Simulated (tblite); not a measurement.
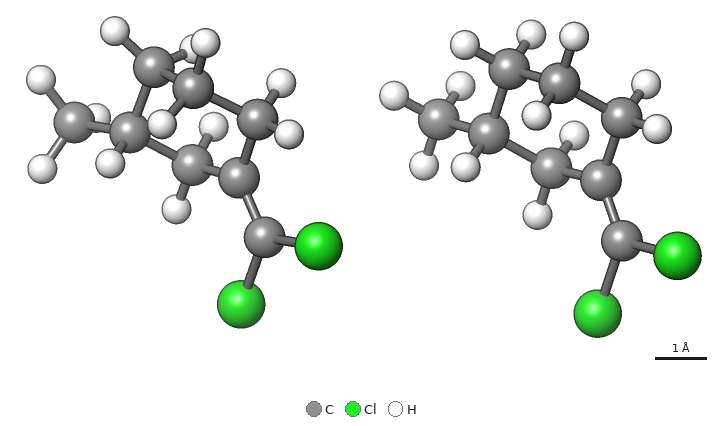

Two geometries of C$_{8}$H$_{12}$Cl$_{2}$, drawn at one scale. One is the start of a relaxation, the other its converged end. A ball-and-stick model, seen from a free direction.

Method: tblite 0.8.0, GFN2-xTB geometry optimisation, gas phase. 

### Which one is relaxed?

The right one is the relaxed one. The atom that moves furthest after the best rigid fit is an H atom (0.80 Å). By element the largest moves are H 0.80 Å, Cl 0.37 Å, C 0.16 Å. Some distances before and after: C–H 1.127 → 1.093 Å, C–C 1.505 → 1.531 Å, C–C 1.474 → 1.499 Å, C–Cl 1.749 → 1.730 Å. Among the angles between lasting bonds that change: Cl–C–Cl 123.0° → 112.2°, H–C–H 115.0° → 107.7°, C–C–Cl 117.2° → 123.9°. Among other motions, torsion angles change about C–C by about 30°, C–C by about 20°. After 86 geometry steps the energy has fallen by 0.859 eV. The run took 1 s on 1 thread of INTEL(R) XEON(R) PLATINUM 8581C CPU @ 2.10GHz, on a shared host.

Hardware used: one thread of Intel Xeon Platinum 8581C. The machine was shared with other jobs.
